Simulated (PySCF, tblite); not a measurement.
# C₅H₇NO: geometry, infrared bands and NMR shifts

Wanted: the infrared bands and NMR shifts of C₅H₇NO (`Cn1ccc(O)c1`), by calculation.

Computed with tblite 0.8.0 and PySCF 2.14.0, with density-fitted response routines of our own, on a single molecule in the gas phase. Atoms count from 0, in the outputs and in this text.

### 1 The molecule as given

14 atoms, charge 0, multiplicity 1; geometry from: force field or distance geometry start.

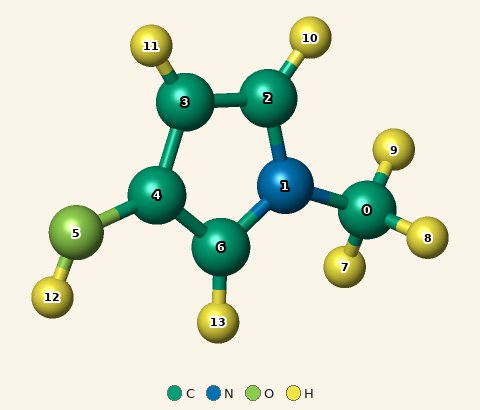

As it starts; carbon teal, nitrogen blue, oxygen green, hydrogen yellow, atoms numbered; sticks join atoms by distance.

### 2 Optimising the geometry with GFN2-xTB

Job settings and geometry (Å):

```
{"job": {"kind": "relax", "xc": "GFN2-xTB", "basis": "xTB"}, "charge": 0, "multiplicity": 1}
C      2.078600    -0.221600    -0.144700
N      0.647300     0.060100    -0.024600
C      0.160600     1.269800     0.258800
C     -1.226700     1.155000     0.293600
C     -1.522900    -0.174500     0.060200
O     -2.807500    -0.759200    -0.000500
C     -0.321700    -0.854600    -0.150900
H      2.192800    -1.004200    -0.924100
H      2.518900    -0.626700     0.806200
H      2.658900     0.670400    -0.415600
H      0.755900     2.156100     0.399500
H     -1.929100     1.920700     0.496000
H     -2.993900    -1.678800    -0.309200
H     -0.211800    -1.912900    -0.366800
```

Command:

```bash
OMP_NUM_THREADS=1 python probes_run.py task.json out
```

The driver reads the jobs from task.json and runs them one after another.

Output:

```text
step      E/eV     max force
  0    -578.03624    2.878
  1    -578.23302    1.276
  2    -578.28859    0.953
  3    -578.34979    0.516
  4    -578.37428    0.418
  5    -578.39343    0.343
  6    -578.39980    0.181
  7    -578.40368    0.142
  8    -578.40586    0.125
  9    -578.40744    0.090
 10    -578.40886    0.097
 11    -578.41028    0.114
 12    -578.41133    0.080
 13    -578.41198    0.078
 14    -578.41248    0.073
 15    -578.41308    0.091
 16    -578.41372    0.089
 17    -578.41420    0.044
 18    -578.41450    0.040
 19    -578.41470    0.035
 20    -578.41485    0.032
 21    -578.41497    0.029
 22    -578.41508    0.030
 23    -578.41522    0.035
 24    -578.41538    0.034
 25    -578.41550    0.028
 26    -578.41559    0.024
 27    -578.41566    0.025
 28    -578.41574    0.025
 29    -578.41583    0.029
 30    -578.41590    0.023
 31    -578.41596    0.025
 32    -578.41601    0.019
 33    -578.41605    0.017
 34    -578.41607    0.012
 35    -578.41608    0.011
 36    -578.41609    0.010
```

The steps of the relaxation: (not every step is listed)

```
step  energy from step 0 (eV)  largest force (eV/Å)
   0                   0.0000                2.8777
   1                  -0.1968                1.2762
   2                  -0.2523                0.9534
   3                  -0.3135                0.5160
   4                  -0.3380                0.4184
   5                  -0.3572                0.3431
   6                  -0.3636                0.1812
   7                  -0.3674                0.1420
   8                  -0.3696                0.1249
  10                  -0.3726                0.0969
  12                  -0.3751                0.0801
  14                  -0.3762                0.0729
  16                  -0.3775                0.0887
  18                  -0.3783                0.0397
  20                  -0.3786                0.0318
  22                  -0.3788                0.0297
  24                  -0.3791                0.0340
  26                  -0.3793                0.0243
  28                  -0.3795                0.0245
  30                  -0.3797                0.0234
  31                  -0.3797                0.0250
  32                  -0.3798                0.0194
  33                  -0.3798                0.0172
  34                  -0.3798                0.0121
  35                  -0.3798                0.0108
  36                  -0.3799                0.0095
```

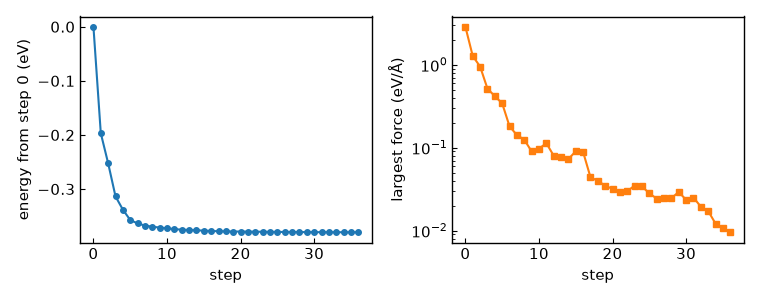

Energy and force, step by step.

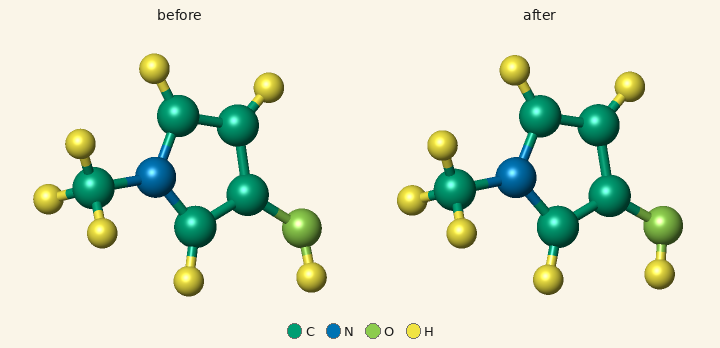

The geometry before (left) and after (right).

Close pairs (by a distance rule), those that changed most:

```
  bond  before (Å)  after (Å)  change (Å)
 C4–O5       1.413      1.367      -0.046
 C0–N1       1.464      1.434      -0.030
 C0–H8       1.123      1.095      -0.029
 N1–C6       1.339      1.366      +0.028
 C3–C4       1.382      1.410      +0.028
O5–H12       0.988      0.963      -0.025
 C4–C6       1.396      1.372      -0.024
 C2–C3       1.392      1.371      -0.022
```

The end geometry stands in the next job.

### 3 Vibrational analysis with GFN2-xTB

Job settings and geometry (Å):

```
{"job": {"kind": "ir", "xc": "GFN2-xTB", "basis": "xTB"}, "charge": 0, "multiplicity": 1}
C      2.051080    -0.256966    -0.143285
N      0.655125     0.054535    -0.041314
C      0.124720     1.265140     0.251811
C     -1.240832     1.157998     0.303480
C     -1.548311    -0.190656     0.032765
O     -2.813583    -0.705792    -0.013387
C     -0.361596    -0.849067    -0.171572
H      2.208152    -1.009052    -0.917217
H      2.440162    -0.645889     0.803252
H      2.609765     0.640602    -0.405534
H      0.749301     2.124136     0.399663
H     -1.946708     1.937190     0.504064
H     -2.759725    -1.643946    -0.221880
H     -0.168229    -1.878705    -0.403011
```

Output:

```text
mode    cm-1     km/mol
  1      18.8      0.12
  2     168.9      0.38
  3     281.8      2.31
  4     317.2     12.25
  5     342.2    157.59
  6     421.9     10.79
  7     547.7      0.29
  8     600.8     10.12
  9     605.0      7.51
 10     700.5      7.60
 11     714.7      3.89
 12     766.3     15.32
 13     807.5      8.73
 14     993.5      6.90
 15     997.4     23.20
 16    1062.5      8.52
 17    1079.8     16.44
 18    1102.7      4.02
 19    1130.6     92.65
 20    1166.1     74.70
 21    1217.5     41.35
 22    1395.4    114.83
 23    1414.4     12.90
 24    1423.6     15.08
 25    1436.0      6.93
 26    1468.0      7.23
 27    1486.0      1.95
 28    1514.4     48.46
 29    1612.3    132.99
 30    2944.5     41.69
 31    3006.0     23.77
 32    3022.6     19.24
 33    3152.0     31.39
 34    3159.2     15.26
 35    3189.1     19.70
 36    3556.8     12.47
```

The strongest bands and the atoms that carry them (share of the mass-weighted mode):

```
cm⁻¹  km/mol                                   atoms
 342   157.6                       H12 72 %, O5 17 %
1131    92.7                      H12 50 %, H13 24 %
1166    74.7             H13 27 %, H10 20 %, O5 11 %
1218    41.4  H10 22 %, H12 21 %, H13 15 %, H11 13 %
1395   114.8               N1 35 %, C4 18 %, C0 16 %
1514    48.5      C2 36 %, N1 21 %, C4 13 %, C3 12 %
1612   133.0               C4 45 %, C6 26 %, C3 13 %
2944    41.7                                 H8 91 %
```

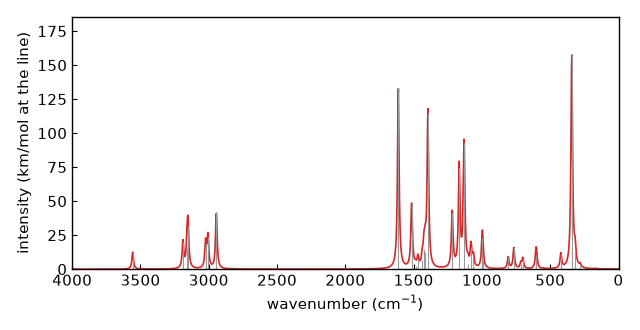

The infrared spectrum from these modes, unscaled. Lines are broadened to a width of 14 cm⁻¹ (Lorentzian).

### 4 Chemical shifts: PBE0/pcSseg-1

The job, as its differences from that of step 3:

```diff
@@ -1,2 +1,2 @@
-{"job": {"kind": "ir", "xc": "GFN2-xTB", "basis": "xTB"}, "charge": 0, "multiplicity": 1}
+{"job": {"kind": "nmr", "xc": "PBE0", "basis": "pcSseg-1"}, "charge": 0, "multiplicity": 1}
 C      2.051080    -0.256966    -0.143285
```

Method: GIAO PBE0/pcSseg-1 NMR shielding, non-relativistic, gas phase.

Output:

```text
coarse grid: 11920 points
cycle   1  E = -324.1562304922  dE =  1.392e+00  |g| = 6.159e-01  |ddm| = 3.484e+00
cycle   2  E = -324.0934028551  dE =  6.283e-02  |g| = 8.470e-01  |ddm| = 1.316e+00
cycle   3  E = -324.2306114783  dE = -1.372e-01  |g| = 1.456e-01  |ddm| = 8.607e-01
cycle   4  E = -324.2352548596  dE = -4.643e-03  |g| = 4.448e-02  |ddm| = 1.556e-01
cycle   5  E = -324.2356598331  dE = -4.050e-04  |g| = 1.599e-02  |ddm| = 4.240e-02
cycle   6  E = -324.2357107615  dE = -5.093e-05  |g| = 3.344e-03  |ddm| = 1.326e-02
cycle   7  E = -324.2357128335  dE = -2.072e-06  |g| = 9.791e-04  |ddm| = 3.024e-03
final grid: 115848 points
cycle   8  E = -324.2852978144  dE = -2.976e-05  |g| = 9.035e-03  |ddm| = 2.788e-02
cycle   9  E = -324.2852829146  dE =  1.490e-05  |g| = 1.270e-02  |ddm| = 1.706e-02
cycle  10  E = -324.2853151841  dE = -3.227e-05  |g| = 1.501e-03  |ddm| = 1.036e-02
cycle  11  E = -324.2853156555  dE = -4.714e-07  |g| = 3.119e-04  |ddm| = 1.448e-03
cycle  12  E = -324.2853156717  dE = -1.620e-08  |g| = 1.592e-04  |ddm| = 3.494e-04
cycle  13  E = -324.2853156777  dE = -5.998e-09  |g| = 2.487e-05  |ddm| = 1.533e-04
cycle  14  E = -324.2853156778  dE = -1.000e-10  |g| = 1.243e-05  |ddm| = 2.532e-05
converged SCF energy = -324.2853156778

GIAO shielding tensors (ppm)
atom      isotropic    diamagn.    paramagn.     s11        s22        s33       span
  0 C      149.814     243.167     -93.353    127.892    132.413    189.137     61.245
  1 N      111.163     331.595    -220.432     14.473    132.052    186.965    172.492
  2 C       64.638     252.532    -187.893     -2.886     67.063    129.737    132.623
  3 C       84.346     255.068    -170.722     22.547     73.007    157.483    134.936
  4 C       33.321     256.702    -223.382    -24.823     21.937    102.848    127.670
  5 O      254.660     385.460    -130.800    205.988    278.001    279.991     74.003
  6 C       82.151     256.641    -174.490     27.982     92.461    126.009     98.027
  7 H       28.175      28.788      -0.613     23.243     26.969     34.312     11.070
  8 H       27.951      28.235      -0.284     23.874     24.995     34.983     11.109
  9 H       28.241      28.602      -0.361     23.540     27.099     34.085     10.545
 10 H       25.483      31.861      -6.378     22.405     26.229     27.814      5.409
 11 H       25.772      31.318      -5.545     23.211     26.357     27.748      4.537
 12 H       28.467      31.861      -3.393     19.432     27.590     38.379     18.947
 13 H       25.720      33.735      -8.015     22.667     26.411     28.081      5.414
```

Run time: 65 s. Hardware: 1 thread of Intel Xeon at 2.70GHz, shared host; peak memory 0.73 GiB.

The references, computed at this level on geometries of the same kind, shield at (ppm): ¹H TMS 31.72, ¹³C TMS 186.9, ¹⁵N NH3 267.7, ¹⁷O H2O 336.1. Their shielding less the atom's gives the shift. The references are single molecules in the gas phase, so shifts against H2O, NH3 or PH3 are not on the usual liquid scales. Atoms listed in one row are averaged.

```
     atoms                                         environment  σ (ppm)  δ (ppm)  δ scaled to CDCl3
        C4                      aromatic carbon bearing oxygen     33.3    153.6              148.0
        C2                 aromatic CH next to a ring nitrogen     64.6    122.3              117.4
        C6                 aromatic CH next to a ring nitrogen     82.2    104.8              100.3
        C3                                         aromatic CH     84.3    102.6               98.2
        C0                           methyl carbon bonded to N    149.8     37.1               34.3
       H10  hydrogen on an aromatic CH next to a ring nitrogen    25.48     6.23               5.98
       H13  hydrogen on an aromatic CH next to a ring nitrogen    25.72     6.00               5.76
       H11                          hydrogen on an aromatic CH    25.77     5.94               5.71
H7, H8, H9             hydrogen on a methyl carbon bonded to N    28.12     3.59               3.49
       H12                    hydrogen on a phenol-type oxygen    28.47     3.25                  –
        N1                          pyrrole-type ring nitrogen    111.2    156.6                  –
        O5                                  phenol-type oxygen    254.7     81.4                  –
```

The scaled column applies a straight-line fit of computed shieldings to shifts measured in CDCl3 (root-mean-square error 0.16 ppm for H, 1.9 ppm for C).

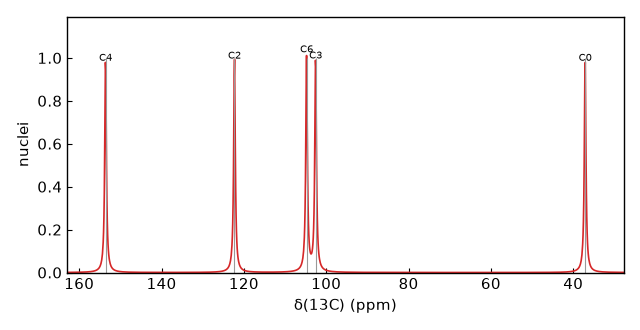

¹³C lines at the computed shifts, without couplings. Lines are broadened to a width of 0.47 ppm (Lorentzian).

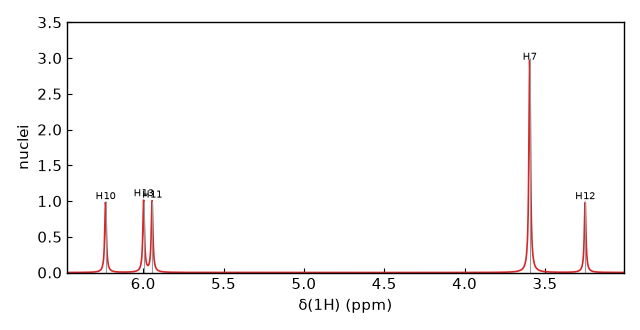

¹H lines at the computed shifts, without couplings. Lines are broadened to a width of 0.01 ppm (Lorentzian).

The run also stored atomic charges by several schemes (e):

```
atoms  Mulliken    IAO  Hirshfeld  ESP fit
   C0     -0.04  -0.31      -0.05    -0.39
   N1     -0.60  -0.06      -0.01     0.46
   C2      0.18  -0.12      -0.04    -0.45
   C3     -0.20  -0.26      -0.12    -0.31
   C4      0.10   0.16       0.03     0.40
   O5     -0.40  -0.49      -0.20    -0.58
   C6      0.10  -0.21      -0.08    -0.68
```

Hirshfeld charges:

C0 -0.05; N1 -0.01; C2 -0.04; C3 -0.12; C4 0.03; O5 -0.20; C6 -0.08; H7 0.05; H8 0.05; H9 0.06; H10 0.05; H11 0.05; H12 0.18; H13 0.04

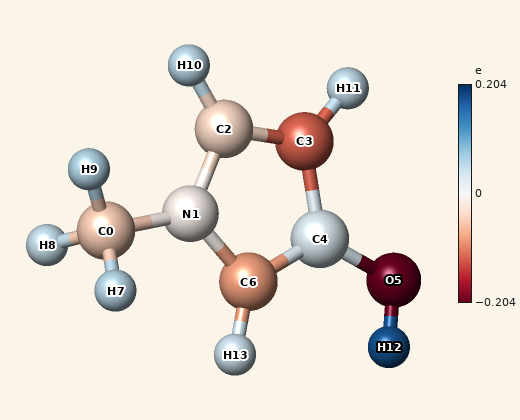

Hirshfeld charges, as colours on the atoms.

Mayer bond orders: C0–N1 0.93, N1–C2 1.17, C2–C3 1.49, C3–C4 1.38, C4–O5 1.05, C4–C6 1.46, C6–N1 1.09.

Ring of atoms N1, C2, C3, C4, C6: NICS(0) -14.7, NICS(1) -10.1, NICS(1)zz -26.2 ppm.

The fields below are evaluated on a grid from the run's orbitals.

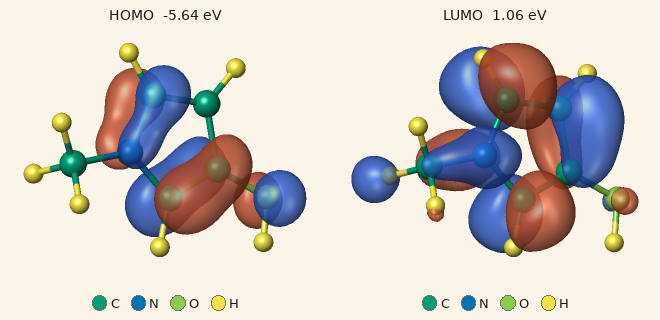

Frontier orbitals at PBE0/pcSseg-1; each surface holds 70 % of the orbital's density, blue and red mark the sign.

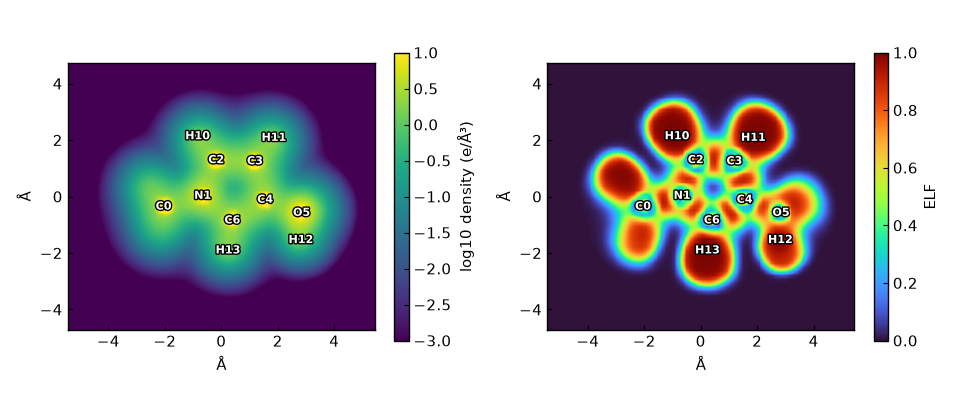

Density (left) and ELF (right) in a plane through or near 11 of the atoms.

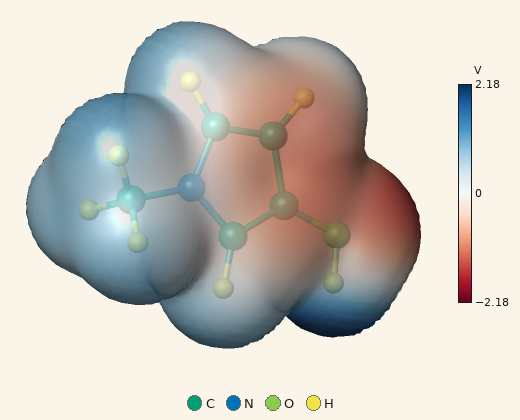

The potential that a unit positive charge feels on the 0.002 e/bohr³ surface, from -1.56 V near O5 to 2.18 V near H12.

### 5 What came out

| quantity | value |
| --- | --- |
| strongest single infrared mode (GFN2-xTB) | 342 cm⁻¹, 158 km/mol |
| zero-point energy (GFN2-xTB) | 69.8 kcal/mol |
| ¹³C shifts against TMS (PBE0/pcSseg-1) | 153.6, 122.3, 104.8, 102.6, 37.1 ppm |
| ¹H shifts against TMS (PBE0/pcSseg-1) | 6.23, 6.00, 5.94, 3.59, 3.25 ppm |
| ¹⁵N shifts against NH3 (PBE0/pcSseg-1) | 156.6 ppm |
| ¹⁷O shifts against H2O (PBE0/pcSseg-1) | 81.4 ppm |
| surface potential, least and greatest | -1.56 V and 2.18 V |

Relaxing lowered the energy by 0.380 eV in 36 steps; the bonded pair that moved most is C4–O5, from 1.413 to 1.367 Å. No mode is imaginary among the 36: a minimum at this level. The strongest single mode, at 342 cm⁻¹, moves mainly H12. Unscaled tight-binding wavenumbers are off by several per cent, some by more. Its intensities can rank the bands wrongly. At PBE0/pcSseg-1: Shielding is most anisotropic at N1 (span 172 ppm, paramagnetic term -220 ppm). NICS(1)zz of -26 ppm above the planar ring from N1 marks a diatropic (aromatic) ring current.
